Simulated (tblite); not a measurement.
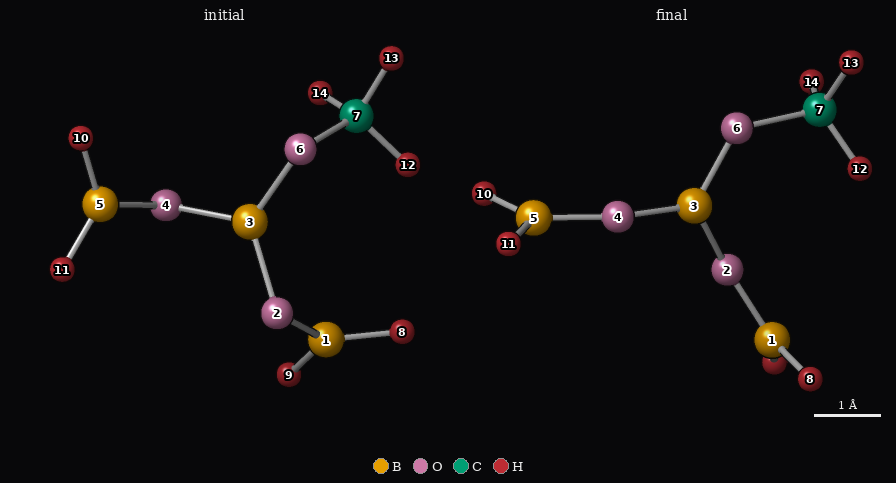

The structure of CH7B3O3 before (left) and after (right) a relaxation, at one scale.

Style: ball-and-stick. Shown at a tilt.

The calculation used GFN2-xTB geometry optimisation, gas phase in tblite. 

Q: Describe what moved and what it gained.

A: H10 moves most after the best rigid fit: 1.48 Å. By element the largest moves are H 1.48 Å, O 1.31 Å, B 0.46 Å, C 0.25 Å. Some distances before and after: B1–O2 1.463 → 1.308 Å, B3–O4 1.478 → 1.335 Å, O2–B3 1.480 → 1.347 Å, B3–O6 1.463 → 1.366 Å. Among the angles between lasting bonds that change: B3–O4–B5 105.3° → 160.9°, B1–O2–B3 105.7° → 157.5°, B3–O6–C7 108.9° → 122.9°. Among other motions, groups turn about O2–B3 by about 175°, B3–O6 by about 95°, B1–O2 by about 90°. After 131 geometry steps the energy has fallen by 70.7 kcal/mol.

Run time: the GFN2-xTB geometry optimisation behind this (14 atoms in its input) took 0.95 s (wall time) on one thread of Arm Neoverse N1, with a peak memory of 0.18 GiB. The host was shared with other jobs, which can slow a run.
